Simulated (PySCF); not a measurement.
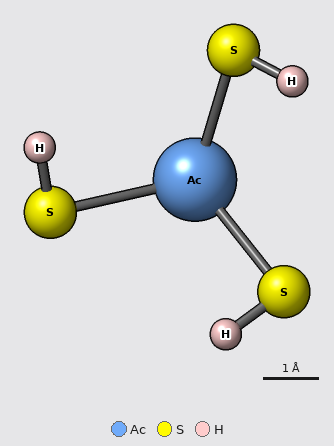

Fig. 1: The structure (ball-and-stick view, seen on its broad side). Sticks mark near contacts. Bond lengths as drawn: Ac–S 2.79 Å and H–S 1.37 Å.

## Single-point calculation of AcH₃S₃

- system: AcH₃S₃ (Ac(SH)3)
- method: RKS BP86, Ac Stuttgart RSC 1997 with ECP60, S def2-SVP, H def2-SVP; non-relativistic Hamiltonian with a scalar-relativistic core potential; density fitting (PySCF 2.14.0)

It belongs to a series of runs on one base structure; here: finer grid at the relaxed geometry.

The input
```python
mol = gto.M(atom='''
Ac    -0.00000    -0.00000     0.14351
S      2.59710     0.40408     1.07814
H      2.66940    -0.85237     1.61295
S     -1.64849     2.04712     1.07814
H     -0.59653     2.73795     1.61295
S     -0.94861    -2.45119     1.07814
H     -2.07287    -1.88558     1.61295''',
    basis={'Ac': 'Stuttgart RSC 1997', 'S': 'def2-SVP', 'H': 'def2-SVP'},
    ecp={'Ac': 'Stuttgart RSC 1997'},
    charge=0, spin=0)
mf = dft.RKS(mol, xc='B88,P86')
mf.grids.atom_grid = (75, 302)  # f atoms: at least (60, 302), unpruned
mf = mf.density_fit()  # Ac AutoAux, S def2-universal-JKFIT, H def2-universal-JKFIT
mf.conv_tol = 1e-09; mf.max_cycle = 55
mf.kernel(dm0)
```

The script is an equivalent of the set-up of the self-consistent field. The run itself was carried out by a driver, which started from the orbitals of the step before it where there was one and computed the further properties.

Command:
```bash
OMP_NUM_THREADS=4 python <driver script>
```

The program's output
```
init E= -1572.09583592216
  HOMO = -0.22533826960984  LUMO = -0.104686056078776  gap/eV = 3.28311
cycle= 1 E= -1572.09583596144  delta_E= -3.93e-08  |g|= 7.99e-05  |ddm|= 0.0466
  HOMO = -0.225345429799496  LUMO = -0.104673789383456  gap/eV = 3.28364
cycle= 2 E= -1572.0958359527  delta_E= 8.73e-09  |g|= 0.000171  |ddm|= 0.000568
  HOMO = -0.225340739278621  LUMO = -0.104683190448695  gap/eV = 3.28326
cycle= 3 E= -1572.09583596355  delta_E= -1.08e-08  |g|= 1.21e-05  |ddm|= 0.000345
  HOMO = -0.225340808645402  LUMO = -0.104682833803154  gap/eV = 3.28327
cycle= 4 E= -1572.0958359636  delta_E= -5.3e-11  |g|= 3.22e-06  |ddm|= 3.2e-05
  HOMO = -0.225340925637777  LUMO = -0.104682706496019  gap/eV = 3.28328
Extra cycle  E= -1572.09583596359  delta_E= 1.34e-11  |g|= 4.56e-06  |ddm|= 1.37e-05
converged SCF energy = -1572.09583596359
```

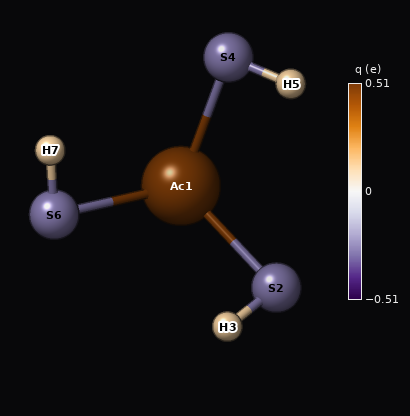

Fig. 2: Mulliken charges, as the colour of each atom (ball-and-stick view, seen on its broad side; atoms are numbered from 1 in the order of the input). By element: Ac +0.48, S −0.28 and H +0.12 e.

Key numbers

- outcome: converged
- total energy: −1572.095836 hartree
- HOMO: −6.13 eV
- LUMO: −2.85 eV
- largest force (length of the vector): 0.018 eV/Å
- dipole moment: 4.58 D
- hardware: 4 threads of Arm Neoverse V1, 24 GiB of memory available, shared host
- wall time: 20 s (CPU time 78 s)
- peak memory: 2.2 GiB
